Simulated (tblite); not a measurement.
Geometry relaxation of C2H9Al2ClO2 (part 3 of 4)

The same run, continued: C2H9Al2ClO2; GFN2-xTB geometry optimisation, gas phase (tblite 0.8.0). It belongs to a series of runs on one base structure; here: H on Al replaced by Cl.

Geometry of the input (Å):
```
C  2.0972  -0.1939  -0.1366
O  1.1200  0.1399  -1.1270
Al -0.0510  1.3965  -0.4523
O  -1.5083  0.2543  -0.3350
C  -1.7954  -0.0284  1.0381
Al -0.3298  -1.0149  -0.9987
Cl -0.9561  -1.6791  -3.0097
H  2.6504  -1.0948  -0.4500
H  2.8397  0.6266  -0.0651
H  1.6746  -0.3766  0.8922
H  -0.3405  2.5373  -1.5410
H  0.3890  1.9556  0.9751
H  -2.5070  -0.8803  1.1016
H  -0.9005  -0.2669  1.6611
H  -2.3160  0.8564  1.4820
H  -0.0738  -2.2230  0.0311
```

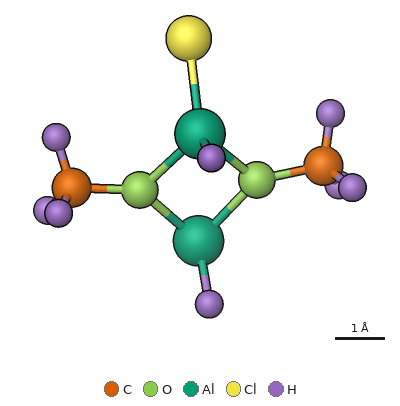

**Figure 1.** The geometry at step 61 of the log (ball-and-stick view, seen at a tilt).

## Trajectory as extended XYZ, continued
```
16
Properties=species:S:1:pos:R:3:forces:R:3 step=48 energy=-651.87427
C     2.5549   -0.1761   -0.7026   -0.0830   0.0790   0.1020
O     1.1841    0.0565   -0.3893   -0.0190  -0.0120  -0.0410
Al    0.1139    1.4780    0.1084   -0.0690  -0.2160  -0.0560
O    -1.1636    0.1636    0.3167    0.0920  -0.1230  -0.0570
C    -2.4924    0.0383    0.8162    0.1510   0.1280  -0.0480
Al   -0.1509   -1.2278   -0.3989   -0.1610  -0.0370  -0.2980
Cl   -0.7485   -1.7227   -2.2944    0.0890  -0.0650   0.2860
H     2.6452   -0.9612   -1.4665   -0.0660   0.2680   0.0720
H     3.0166    0.7595   -1.0354   -0.0670  -0.1880  -0.0800
H     3.0619   -0.5165    0.1991    0.1190  -0.0200   0.0200
H    -0.2297    2.3561   -1.1354    0.0570  -0.0950   0.1500
H     0.5467    1.9927    1.4925    0.0160   0.0270   0.0020
H    -3.0481   -0.7133    0.2354    0.1420   0.2450   0.1060
H    -2.4444   -0.2770    1.8590   -0.1120  -0.0180  -0.0050
H    -2.9787    1.0166    0.7582   -0.0730  -0.1690  -0.0340
H     0.1253   -2.2579    0.7027   -0.0160   0.1940  -0.1180
16
Properties=species:S:1:pos:R:3:forces:R:3 step=50 energy=-651.92324
C     2.5506   -0.1630   -0.7589   -0.2410   0.1560   0.0120
O     1.1863    0.0616   -0.4021   -0.0530  -0.0460   0.0160
Al    0.1328    1.4618    0.1919    0.0790  -0.2100   0.1120
O    -1.1706    0.1667    0.2997    0.0380  -0.1080   0.0170
C    -2.5152    0.0544    0.7617    0.1280   0.1560  -0.1460
Al   -0.1474   -1.2249   -0.3767   -0.0470  -0.0060  -0.1920
Cl   -0.7267   -1.9564   -2.1896    0.0520   0.0270   0.1660
H     2.6048   -0.9323   -1.5394    0.0030   0.1850   0.0800
H     2.9809    0.7803   -1.1086    0.0180  -0.1710  -0.0340
H     3.0960   -0.5096    0.1180    0.0680   0.0060  -0.0140
H    -0.1729    2.4311   -0.9621   -0.0230   0.0180  -0.0820
H     0.5811    1.9077    1.6018   -0.0180  -0.0540  -0.0340
H    -3.0582   -0.6830    0.1571    0.1030   0.1240   0.0850
H    -2.5149   -0.2635    1.8041   -0.0530  -0.0050  -0.0070
H    -2.9952    1.0326    0.6790   -0.0530  -0.0920   0.0150
H     0.1611   -2.1545    0.7897   -0.0010   0.0210   0.0060
16
Properties=species:S:1:pos:R:3:forces:R:3 step=51 energy=-651.93781
C     2.5359   -0.1525   -0.7889   -0.1920   0.0750   0.0280
O     1.1794    0.0629   -0.4059   -0.0140  -0.0550   0.0060
Al    0.1435    1.4476    0.2328    0.1100  -0.0180   0.1030
O    -1.1654    0.1644    0.2915   -0.0570  -0.0670   0.0370
C    -2.5183    0.0656    0.7260    0.0870   0.0640  -0.0610
Al   -0.1439   -1.2317   -0.3588    0.0350  -0.0300  -0.0170
Cl   -0.7115   -2.0633   -2.1245    0.0250   0.0220   0.0800
H     2.5745   -0.9117   -1.5772    0.0160   0.0890   0.0520
H     2.9558    0.7873   -1.1515    0.0470  -0.0630  -0.0010
H     3.1063   -0.5058    0.0727    0.0060   0.0520  -0.0740
H    -0.1443    2.4852   -0.8754   -0.0200  -0.0660  -0.0430
H     0.5974    1.8451    1.6601   -0.0360  -0.0850  -0.0680
H    -3.0533   -0.6641    0.1107    0.0580   0.0190   0.0310
H    -2.5476   -0.2572    1.7687   -0.0270   0.0350  -0.0600
H    -3.0002    1.0388    0.6304   -0.0190   0.0200   0.0320
H     0.1842   -2.1015    0.8549   -0.0200   0.0060  -0.0460
16
Properties=species:S:1:pos:R:3:forces:R:3 step=53 energy=-651.94246
C     2.5206   -0.1414   -0.8183   -0.0700  -0.0340   0.0630
O     1.1725    0.0605   -0.4052    0.1020  -0.0160  -0.0300
Al    0.1575    1.4341    0.2726    0.0460   0.1060  -0.0030
O    -1.1608    0.1587    0.2892   -0.1470   0.0240   0.0500
C    -2.5237    0.0771    0.6920    0.0510  -0.0450   0.0360
Al   -0.1363   -1.2399   -0.3323    0.0440  -0.0600   0.0550
Cl   -0.6963   -2.1401   -2.0632    0.0140   0.0150   0.0400
H     2.5501   -0.8928   -1.6121   -0.0130   0.0150   0.0150
H     2.9392    0.7928   -1.1910   -0.0010   0.0490   0.0220
H     3.1180   -0.5001    0.0250   -0.0520   0.0770  -0.0870
H    -0.1205    2.5222   -0.8010   -0.0080  -0.1490   0.0030
H     0.6089    1.7922    1.7055   -0.0170  -0.0870  -0.0120
H    -3.0500   -0.6490    0.0683    0.0310  -0.0310  -0.0220
H    -2.5825   -0.2498    1.7334   -0.0050   0.0590  -0.0730
H    -3.0084    1.0468    0.5888    0.0470   0.0910   0.0110
H     0.2039   -2.0624    0.9140   -0.0250  -0.0140  -0.0690
16
Properties=species:S:1:pos:R:3:forces:R:3 step=55 energy=-651.94637
C     2.5195   -0.1419   -0.8164    0.0180   0.0100  -0.0020
O     1.1742    0.0581   -0.4027    0.0490   0.0140   0.0120
Al    0.1597    1.4367    0.2682   -0.0250  -0.0240  -0.0300
O    -1.1630    0.1577    0.2946   -0.0140   0.0270   0.0340
C    -2.5248    0.0763    0.6945    0.0020   0.0100   0.0040
Al   -0.1321   -1.2439   -0.3237   -0.0080   0.0290   0.0240
Cl   -0.6961   -2.1101   -2.0671    0.0010  -0.0270  -0.0080
H     2.5514   -0.8951   -1.6088   -0.0160   0.0370   0.0060
H     2.9426    0.7937   -1.1860   -0.0490   0.0060   0.0050
H     3.1207   -0.4971    0.0230   -0.0300   0.0340  -0.0120
H    -0.1259    2.5042   -0.8151   -0.0070  -0.0880  -0.0290
H     0.6049    1.7970    1.6959    0.0110  -0.0560   0.0460
H    -3.0474   -0.6543    0.0701    0.0240   0.0400   0.0040
H    -2.5866   -0.2479    1.7351   -0.0030   0.0320  -0.0260
H    -3.0057    1.0512    0.5944    0.0500  -0.0080  -0.0180
H     0.2011   -2.0757    0.9098   -0.0020  -0.0370  -0.0100
16
Properties=species:S:1:pos:R:3:forces:R:3 step=57 energy=-651.95034
C     2.5099   -0.1337   -0.8436    0.0790   0.0260  -0.0350
O     1.1768    0.0536   -0.3923    0.0500   0.0320   0.0130
Al    0.1725    1.4271    0.2964   -0.0940  -0.0850  -0.0200
O    -1.1615    0.1543    0.3081    0.0340   0.0230   0.0190
C    -2.5351    0.0843    0.6676    0.0080   0.0350  -0.0120
Al   -0.1191   -1.2550   -0.2829   -0.0550   0.0700   0.0090
Cl   -0.6819   -2.1417   -2.0172    0.0050  -0.0340   0.0000
H     2.5242   -0.8801   -1.6420   -0.0070   0.0150  -0.0040
H     2.9225    0.8047   -1.2184   -0.0880   0.0300  -0.0080
H     3.1408   -0.4860   -0.0268   -0.0290  -0.0120   0.0390
H    -0.1118    2.5082   -0.7684   -0.0020  -0.0520  -0.0480
H     0.6120    1.7477    1.7323    0.0310  -0.0260   0.0710
H    -3.0390   -0.6457    0.0256    0.0010   0.0910   0.0410
H    -2.6327   -0.2360    1.7065    0.0090   0.0090  -0.0210
H    -3.0025    1.0662    0.5557    0.0520  -0.0690  -0.0440
H     0.2174   -2.0592    0.9651    0.0060  -0.0540   0.0000
16
Properties=species:S:1:pos:R:3:forces:R:3 step=59 energy=-651.95534
C     2.4994   -0.1208   -0.8827    0.0240   0.0320  -0.0210
O     1.1839    0.0490   -0.3771    0.0110   0.0010  -0.0130
Al    0.1852    1.4059    0.3400   -0.0620  -0.0490   0.0640
O    -1.1578    0.1508    0.3276    0.0210  -0.0270  -0.0140
C    -2.5459    0.0971    0.6294    0.0550   0.0350  -0.0090
Al   -0.1065   -1.2645   -0.2318   -0.0330   0.0280   0.0180
Cl   -0.6617   -2.2013   -1.9453    0.0160  -0.0090   0.0460
H     2.4842   -0.8557   -1.6901    0.0260  -0.0320  -0.0020
H     2.8836    0.8239   -1.2669   -0.0560   0.0810  -0.0070
H     3.1634   -0.4706   -0.0925    0.0040  -0.0380   0.0290
H    -0.0896    2.5095   -0.6978   -0.0080  -0.0070  -0.0700
H     0.6250    1.6744    1.7897    0.0230  -0.0080   0.0350
H    -3.0278   -0.6248   -0.0363   -0.0320   0.0540   0.0500
H    -2.6921   -0.2179    1.6642    0.0070  -0.0050  -0.0260
H    -2.9923    1.0835    0.4935    0.0130  -0.0130  -0.0340
H     0.2414   -2.0297    1.0419   -0.0090  -0.0440  -0.0460
16
Properties=species:S:1:pos:R:3:forces:R:3 step=61 energy=-651.95847
C     2.4972   -0.1127   -0.9014   -0.0290   0.0220   0.0300
O     1.1899    0.0464   -0.3693   -0.0450  -0.0320  -0.0140
Al    0.1871    1.3919    0.3653    0.0270  -0.0010   0.0620
O    -1.1554    0.1480    0.3387    0.0090  -0.0570  -0.0210
C    -2.5478    0.1051    0.6127    0.0220   0.0190   0.0160
Al   -0.1027   -1.2666   -0.2071    0.0330  -0.0190   0.0120
Cl   -0.6516   -2.2206   -1.9123    0.0060  -0.0140   0.0360
H     2.4701   -0.8454   -1.7114    0.0360  -0.0110   0.0150
H     2.8594    0.8397   -1.2889   -0.0130   0.0420   0.0090
H     3.1728   -0.4638   -0.1202    0.0200  -0.0010  -0.0310
H    -0.0819    2.4933   -0.6757   -0.0150   0.0210  -0.0560
H     0.6324    1.6457    1.8183    0.0060  -0.0020   0.0090
H    -3.0258   -0.6105   -0.0597   -0.0330  -0.0080   0.0070
H    -2.7184   -0.2078    1.6439    0.0060   0.0050  -0.0030
H    -2.9834    1.0919    0.4619   -0.0090   0.0600  -0.0110
H     0.2506   -2.0255    1.0710   -0.0200  -0.0260  -0.0570
16
Properties=species:S:1:pos:R:3:forces:R:3 step=62 energy=-651.95974
C     2.4975   -0.1104   -0.9019   -0.0310   0.0130   0.0350
O     1.1905    0.0452   -0.3682   -0.0580  -0.0280  -0.0030
Al    0.1858    1.3899    0.3702    0.0500   0.0070   0.0140
O    -1.1545    0.1459    0.3402    0.0200  -0.0420  -0.0170
C    -2.5459    0.1073    0.6127   -0.0250   0.0130   0.0110
Al   -0.1030   -1.2656   -0.2060    0.0450  -0.0400  -0.0180
Cl   -0.6510   -2.2184   -1.9112   -0.0010  -0.0210   0.0210
H     2.4731   -0.8457   -1.7104    0.0260   0.0210   0.0120
H     2.8549    0.8451   -1.2880   -0.0060   0.0060   0.0110
H     3.1731   -0.4627   -0.1211    0.0310   0.0190  -0.0290
H    -0.0840    2.4823   -0.6836   -0.0110   0.0170  -0.0260
H     0.6338    1.6468    1.8216    0.0000   0.0030   0.0060
H    -3.0278   -0.6080   -0.0566   -0.0250  -0.0150  -0.0210
H    -2.7191   -0.2056    1.6422    0.0050   0.0090   0.0410
H    -2.9801    1.0945    0.4602   -0.0050   0.0660  -0.0070
H     0.2490   -2.0317    1.0659   -0.0150  -0.0280  -0.0300
16
Properties=species:S:1:pos:R:3:forces:R:3 step=64 energy=-651.96123
C     2.4963   -0.1074   -0.8999    0.0130   0.0050   0.0070
O     1.1886    0.0426   -0.3673   -0.0200  -0.0100   0.0110
Al    0.1873    1.3902    0.3756    0.0180  -0.0230  -0.0470
O    -1.1536    0.1420    0.3408    0.0100  -0.0040  -0.0030
C    -2.5453    0.1104    0.6138   -0.0550   0.0070   0.0080
Al   -0.1018   -1.2665   -0.2099    0.0150  -0.0320  -0.0310
Cl   -0.6513   -2.2226   -1.9112   -0.0060  -0.0270  -0.0050
H     2.4789   -0.8448   -1.7073    0.0000   0.0480   0.0020
H     2.8511    0.8505   -1.2847   -0.0180  -0.0230   0.0120
H     3.1766   -0.4601   -0.1232    0.0120   0.0380   0.0030
H    -0.0869    2.4721   -0.6945    0.0030   0.0010   0.0240
H     0.6359    1.6495    1.8266   -0.0030   0.0110  -0.0070
H    -3.0314   -0.6065   -0.0525   -0.0070   0.0190  -0.0210
H    -2.7207   -0.2024    1.6434    0.0150   0.0270   0.0380
H    -2.9771    1.1005    0.4605    0.0220   0.0090  -0.0040
H     0.2459   -2.0385    1.0555    0.0020  -0.0450   0.0140
16
Properties=species:S:1:pos:R:3:forces:R:3 step=66 energy=-651.96241
C     2.4954   -0.1042   -0.8973    0.0250   0.0100  -0.0220
O     1.1876    0.0395   -0.3654    0.0000  -0.0110   0.0170
Al    0.1903    1.3871    0.3789   -0.0250  -0.0330  -0.0320
O    -1.1541    0.1384    0.3424    0.0100  -0.0010  -0.0100
C    -2.5474    0.1137    0.6153    0.0000   0.0100  -0.0080
Al   -0.1006   -1.2684   -0.2176   -0.0260  -0.0220   0.0100
Cl   -0.6518   -2.2363   -1.9102   -0.0080  -0.0240  -0.0290
H     2.4822   -0.8388   -1.7057   -0.0090   0.0130  -0.0260
H     2.8448    0.8543   -1.2823   -0.0050   0.0190   0.0040
H     3.1813   -0.4542   -0.1255    0.0080   0.0290   0.0450
H    -0.0879    2.4628   -0.6979    0.0120   0.0040   0.0360
H     0.6379    1.6497    1.8314   -0.0060   0.0100  -0.0330
H    -3.0345   -0.6021   -0.0520   -0.0100   0.0290   0.0020
H    -2.7221   -0.1965    1.6465    0.0050   0.0330   0.0100
H    -2.9722    1.1068    0.4585    0.0180  -0.0140   0.0080
H     0.2435   -2.0427    1.0466    0.0120  -0.0530   0.0280
16
Properties=species:S:1:pos:R:3:forces:R:3 step=68 energy=-651.96399
C     2.4958   -0.0990   -0.8957   -0.0020   0.0130  -0.0180
O     1.1876    0.0337   -0.3620    0.0090  -0.0320   0.0110
Al    0.1920    1.3783    0.3812   -0.0360  -0.0060   0.0230
O    -1.1545    0.1330    0.3440    0.0120  -0.0250  -0.0210
C    -2.5494    0.1188    0.6163    0.0730   0.0090  -0.0170
Al   -0.1005   -1.2740   -0.2229   -0.0400  -0.0400   0.0660
Cl   -0.6522   -2.2518   -1.9088   -0.0090  -0.0160  -0.0420
H     2.4850   -0.8284   -1.7072    0.0030  -0.0310  -0.0370
H     2.8338    0.8620   -1.2808    0.0220   0.0680  -0.0010
H     3.1864   -0.4432   -0.1258    0.0080   0.0180   0.0410
H    -0.0880    2.4486   -0.6983    0.0110   0.0240   0.0210
H     0.6398    1.6498    1.8349   -0.0140  -0.0020  -0.0620
H    -3.0396   -0.5922   -0.0529   -0.0220   0.0030   0.0240
H    -2.7229   -0.1852    1.6498   -0.0200   0.0280  -0.0190
H    -2.9632    1.1144    0.4534   -0.0040   0.0160   0.0230
H     0.2422   -2.0559    1.0407    0.0090  -0.0270   0.0060
16
Properties=species:S:1:pos:R:3:forces:R:3 step=70 energy=-651.96757
C     2.4959   -0.0867   -0.8901   -0.0330   0.0080   0.0090
O     1.1841    0.0169   -0.3566    0.0360  -0.0510  -0.0070
Al    0.1904    1.3612    0.3789   -0.0140   0.0410   0.0640
O    -1.1518    0.1172    0.3406   -0.0100  -0.0490  -0.0050
C    -2.5455    0.1306    0.6191    0.0950   0.0030  -0.0070
Al   -0.1033   -1.2952   -0.2276   -0.0240  -0.0720   0.0820
Cl   -0.6555   -2.2698   -1.9164   -0.0060   0.0010  -0.0320
H     2.4948   -0.8101   -1.7073    0.0460  -0.0390  -0.0070
H     2.8129    0.8836   -1.2705    0.0210   0.0650   0.0040
H     3.1908   -0.4164   -0.1164   -0.0020   0.0020  -0.0200
H    -0.0903    2.4217   -0.7073    0.0050   0.0460  -0.0010
H     0.6401    1.6550    1.8295   -0.0250  -0.0230  -0.0770
H    -3.0518   -0.5721   -0.0458   -0.0300  -0.0270   0.0470
H    -2.7161   -0.1582    1.6575   -0.0460   0.0010  -0.0400
H    -2.9411    1.1318    0.4507   -0.0070   0.0560   0.0200
H     0.2387   -2.1005    1.0273   -0.0060   0.0380  -0.0300
16
Properties=species:S:1:pos:R:3:forces:R:3 step=72 energy=-651.97034
C     2.4925   -0.0760   -0.8861   -0.0050  -0.0070   0.0150
O     1.1788    0.0005   -0.3533    0.0410  -0.0270  -0.0150
Al    0.1877    1.3512    0.3755    0.0000   0.0190  -0.0060
O    -1.1466    0.1014    0.3350   -0.0370  -0.0280   0.0280
C    -2.5370    0.1408    0.6190    0.0020  -0.0030   0.0160
Al   -0.1066   -1.3195   -0.2250    0.0000  -0.0280  -0.0020
Cl   -0.6584   -2.2804   -1.9243    0.0010   0.0150  -0.0010
H     2.5029   -0.7984   -1.7058    0.0700   0.0080   0.0220
H     2.7973    0.9032   -1.2595   -0.0260   0.0030   0.0060
H     3.1910   -0.3944   -0.1098   -0.0050  -0.0130  -0.0480
H    -0.0920    2.4097   -0.7143    0.0020   0.0340   0.0050
H     0.6379    1.6531    1.8196   -0.0170  -0.0180  -0.0270
H    -3.0596   -0.5593   -0.0370   -0.0230   0.0000   0.0430
H    -2.7108   -0.1369    1.6598   -0.0300  -0.0210  -0.0210
H    -2.9214    1.1481    0.4520    0.0330   0.0220  -0.0150
H     0.2366   -2.1343    1.0198   -0.0070   0.0440   0.0000
16
Properties=species:S:1:pos:R:3:forces:R:3 step=73 energy=-651.97094
C     2.4913   -0.0743   -0.8873    0.0070  -0.0070   0.0100
O     1.1785   -0.0026   -0.3521    0.0330  -0.0150  -0.0170
Al    0.1878    1.3502    0.3764   -0.0040  -0.0040  -0.0380
O    -1.1457    0.0983    0.3355   -0.0410  -0.0150   0.0300
C    -2.5360    0.1425    0.6173   -0.0220  -0.0020   0.0190
Al   -0.1067   -1.3243   -0.2220    0.0030   0.0030  -0.0280
Cl   -0.6580   -2.2837   -1.9227    0.0020   0.0150   0.0050
H     2.5035   -0.7968   -1.7070    0.0660   0.0190   0.0190
H     2.7940    0.9067   -1.2595   -0.0380  -0.0130   0.0060
H     3.1923   -0.3916   -0.1130   -0.0010  -0.0150  -0.0360
H    -0.0911    2.4115   -0.7118    0.0030   0.0250   0.0110
H     0.6374    1.6483    1.8190   -0.0100  -0.0100  -0.0030
H    -3.0600   -0.5579   -0.0373   -0.0210   0.0130   0.0340
H    -2.7142   -0.1343    1.6576   -0.0180  -0.0180  -0.0110
H    -2.9181    1.1516    0.4502    0.0430  -0.0020  -0.0210
H     0.2374   -2.1346    1.0225   -0.0020   0.0260   0.0220
```

Run time: the GFN2-xTB geometry optimisation behind this (16 atoms in its input) needed 1.4 s of wall time on one thread of Arm Neoverse N1, with a peak memory of 0.18 GiB. The host was shared, so the time is rough.
